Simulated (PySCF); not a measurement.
## Run report: C$_{3}$H$_{3}$F$_{3}$O, excited-state calculation

System: C$_{3}$H$_{3}$F$_{3}$O.
Method: TDDFT PBE0/def2-SVPD, vertical, gas phase, core orbitals frozen in the response (PySCF 2.14.0).

The geometry comes from this level: GFN2-xTB. It belongs to a series of runs on one base structure; here: PBE0/def2-SVPD; 12 states.

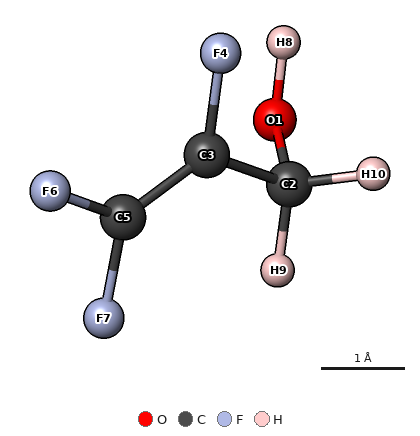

The structure (ball-and-stick view, seen at a tilt; atoms are numbered from 1 in the order of the input). Bond lengths as drawn: C–C 1.33 to 1.51 Å, C–F 1.32 to 1.35 Å, C–H 1.09 to 1.10 Å, C–O 1.40 Å and H–O 0.97 Å.

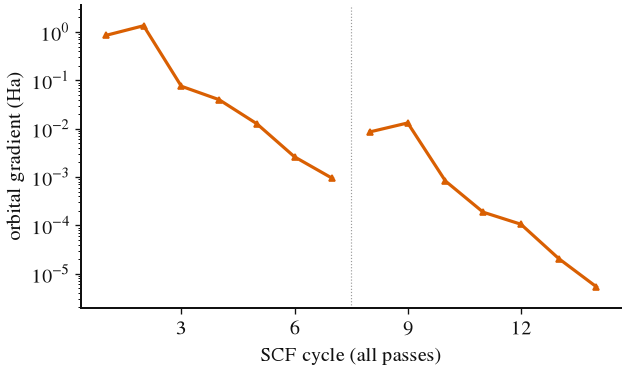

Convergence of the self-consistent field: orbital gradient against the SCF cycle. The dotted line marks the change from a coarse to the final integration grid. The first 7 cycles use a coarse grid, the final grid takes over at cycle 8, and the field converges after 14 cycles in all.

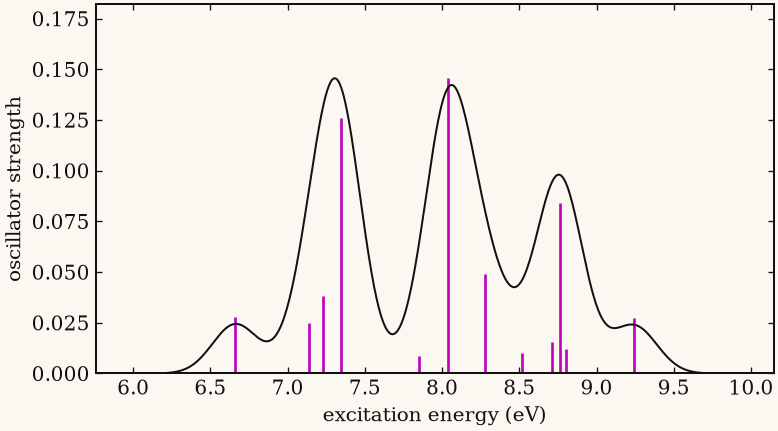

Computed excitations as sticks (degenerate states added up, dark ones marked on the axis), with a Gaussian envelope of 0.35 eV full width at half maximum, scaled to the tallest. Of the 12 states the lowest lies at 6.66 eV (f = 0.028); the strongest line is at 8.04 eV, or 154 nm (f = 0.146).

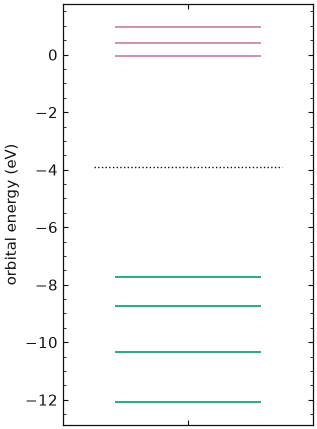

Orbital energies near the frontier; the dotted line parts filled from empty levels, and levels within 0.02 eV of each other stand side by side. Highest filled −7.75 eV, lowest empty −0.05 eV, 7.70 eV apart.

The input that produced these results follows, with the program's output.

The input
```
{"job": {"kind": "uv", "xc": "PBE0", "basis": "def2-SVPD", "nstates": 12, "ntriplets": 0, "tda": false}, "charge": 0, "multiplicity": 1}
O     -1.591904    -0.868313     0.701758
C     -0.961033    -0.122371    -0.303182
C      0.372838     0.415167     0.144389
F      0.302725     1.360365     1.106163
C      1.563920     0.017521    -0.281864
F      2.733355     0.483006     0.122861
F      1.723056    -0.899568    -1.224465
H     -1.729797    -0.309800     1.477199
H     -0.816869    -0.797665    -1.148131
H     -1.587408     0.726313    -0.617257
```

The first line tells a small driver script what to run in PySCF; the rest is the geometry in Å.

Launched with:
```bash
OMP_NUM_THREADS=1 python <driver script> task.json out
```

The program's output
```
coarse grid: 9464 points
cycle   1  E = -489.7894079110  dE =  1.098e+00  |g| = 8.494e-01  |ddm| = 4.137e+00
cycle   2  E = -489.5919926461  dE =  1.974e-01  |g| = 1.346e+00  |ddm| = 2.087e+00
cycle   3  E = -489.9199495531  dE = -3.280e-01  |g| = 7.541e-02  |ddm| = 1.362e+00
cycle   4  E = -489.9207926458  dE = -8.431e-04  |g| = 3.981e-02  |ddm| = 1.541e-01
cycle   5  E = -489.9210468989  dE = -2.543e-04  |g| = 1.265e-02  |ddm| = 5.063e-02
cycle   6  E = -489.9210741212  dE = -2.722e-05  |g| = 2.613e-03  |ddm| = 1.600e-02
cycle   7  E = -489.9210755285  dE = -1.407e-06  |g| = 9.409e-04  |ddm| = 4.101e-03
final grid: 95760 points
cycle   8  E = -489.9903103762  dE = -2.523e-05  |g| = 8.578e-03  |ddm| = 7.954e-02
cycle   9  E = -489.9902924948  dE =  1.788e-05  |g| = 1.313e-02  |ddm| = 2.351e-02
cycle  10  E = -489.9903247271  dE = -3.223e-05  |g| = 8.249e-04  |ddm| = 1.323e-02
cycle  11  E = -489.9903248685  dE = -1.413e-07  |g| = 1.870e-04  |ddm| = 1.135e-03
cycle  12  E = -489.9903248740  dE = -5.592e-09  |g| = 1.054e-04  |ddm| = 3.330e-04
cycle  13  E = -489.9903248765  dE = -2.431e-09  |g| = 2.061e-05  |ddm| = 1.448e-04
cycle  14  E = -489.9903248766  dE = -9.277e-11  |g| = 5.361e-06  |ddm| = 3.704e-05
converged SCF energy = -489.9903248766

Static polarisability (au): isotropic 45.331, principal 35.747 42.399 57.848

Singlet excitations
state   eV       nm        f      main configurations
  1   6.6626    186.1   0.02811   H->L+1 0.56, H->L 0.31
  2   7.1366    173.7   0.02476   H-1->L 0.88
  3   7.2301    171.5   0.03821   H->L+2 0.49, H->L+1 0.24, H->L 0.12
  4   7.3439    168.8   0.12596   H->L+3 0.42, H->L 0.37, H->L+4 0.09
  5   7.8488    158.0   0.00863   H-1->L+1 0.70, H-1->L+2 0.09
  6   8.0406    154.2   0.14559   H->L+3 0.33, H->L+2 0.21, H-1->L+1 0.12
  7   8.2761    149.8   0.04887   H->L+4 0.72, H->L+2 0.11
  8   8.5199    145.5   0.01001   H-1->L+2 0.81, H-1->L+1 0.11
  9   8.7133    142.3   0.01558   H->L+5 0.81
 10   8.7659    141.4   0.08401   H-1->L+3 0.77
 11   8.7999    140.9   0.01194   H-2->L 0.91
 12   9.2419    134.2   0.02720   H-1->L+4 0.87
```

Key numbers

| quantity | value |
| --- | --- |
| outcome | converged |
| total energy | −489.990325 hartree |
| HOMO | −7.75 eV |
| LUMO | −0.05 eV |
| dipole moment | 1.35 D |
| mean polarisability | 45.33 a.u. |
| lowest excitation | 6.66 eV |
| hardware | 1 CPU thread, shared host |
| wall time | 17 s |
| peak memory | 0.7 GiB |

Settings chosen away from the usual ones: PBE0/def2-SVPD; 12 states.

Hardware: one thread of Arm Neoverse V2. The machine was shared with other jobs.
